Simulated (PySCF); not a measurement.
## Excited-state calculation of NF3

System: NF3.
Method: TDDFT (TPSSh)/6-31G*, RKS (PySCF 2.14.0).

The geometry comes from this level: GFN2-xTB.

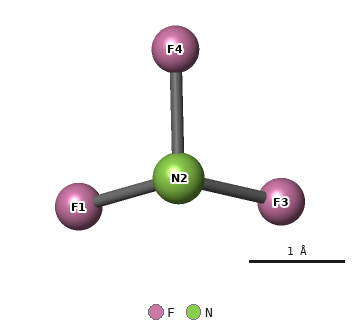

Figure 1. The input geometry (ball-and-stick view, seen at a tilt; atoms are numbered from 1 in the order of the input). Bond lengths as drawn: F–N 1.36 Å.

## Input file (run.py)
```python
from pyscf import gto, dft, tdscf

mol = gto.Mole()
mol.atom = 'mol.xyz'
mol.max_memory = 1860
mol.verbose = 3
mol.basis = '6-31g*'
mol.build()

myscf = dft.RKS(mol)
myscf.xc = 'tpssh'
myscf.conv_tol = 1e-10
myscf.grids.level = 0
myscf.kernel()
if not myscf.converged:
    myscf = myscf.newton().run(myscf.mo_coeff, myscf.mo_occ)

etot = myscf.e_tot
print('Final energy', etot)

td = myscf.TDDFT()
td.nstates = 3
td.kernel()
td.analyze()
roots = td.e * 27.211386
osc = td.oscillator_strength()
print('state   eV      nm      f')
for i, (w, f) in enumerate(zip(roots, osc), 1):
    print('%3d %9.4f %8.1f %9.5f' % (i, w, 1239.842 / w, f))
```

## File mol.xyz
```
4

F      0.623050    -0.000560     1.070480
N      0.341300    -0.071640    -0.257040
F     -0.635810    -1.014280    -0.318110
F     -0.328540     1.086490    -0.495330
```

Run on 1 thread of Arm Neoverse V2, 24 GiB of memory available, shared host.

Launch command:
```bash
OMP_NUM_THREADS=1 python run.py
```

## The program's output
```
converged SCF energy = -354.040239447877
Final energy -354.0402394478773
Excitation energies (eV)
[8.38238411 9.14519259 9.14751091]

** Singlet excitation energies and oscillator strengths **
state   eV      nm      f
  1    8.3824    147.9   0.00689
  2    9.1452    135.6   0.03658
  3    9.1475    135.5   0.03645
```

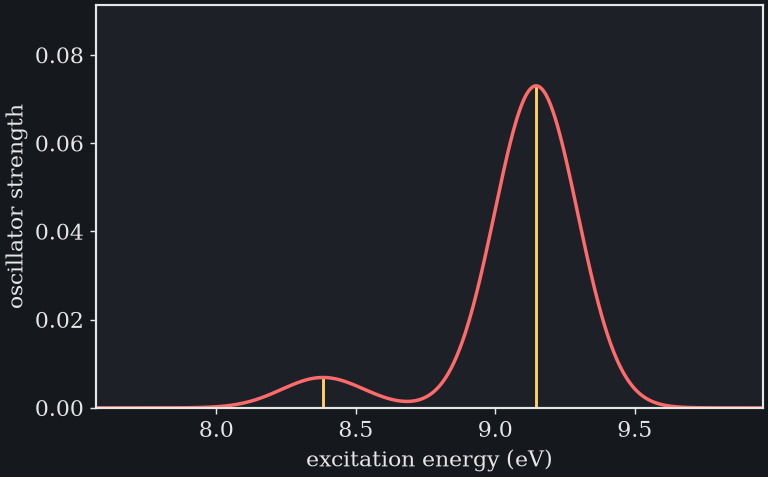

Figure 2. Computed excitations as sticks (degenerate states added up, dark ones marked on the axis), with a Gaussian envelope of 0.35 eV full width at half maximum, scaled to the tallest. Of the 3 states the lowest lies at 8.38 eV (f = 0.007); the strongest line is at 9.15 eV, or 136 nm (f = 0.073, summed over 2 states that lie within 0.004 eV).

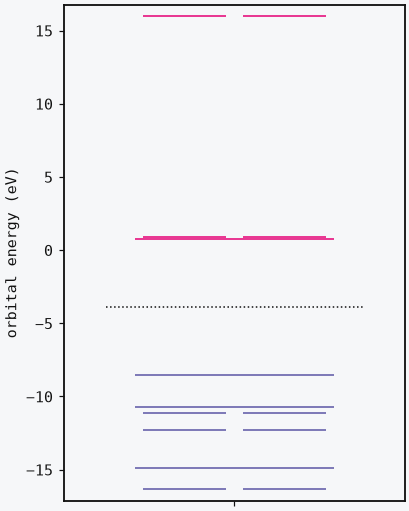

Figure 3. Orbital energies near the frontier; the dotted line parts filled from empty levels, and levels within 0.02 eV of each other stand side by side. Highest filled −8.50 eV, lowest empty 0.74 eV, 9.24 eV apart.

## Results in brief

| quantity | value |
| --- | --- |
| outcome | converged |
| total energy | −354.040239 hartree |
| basis functions | 56 |
| HOMO | −8.50 eV |
| LUMO | 0.74 eV |
| dipole moment | 0.03 D |
| lowest excitation | 8.38 eV |
| wall time | 8.4 s |
| peak memory | 0.17 GiB |
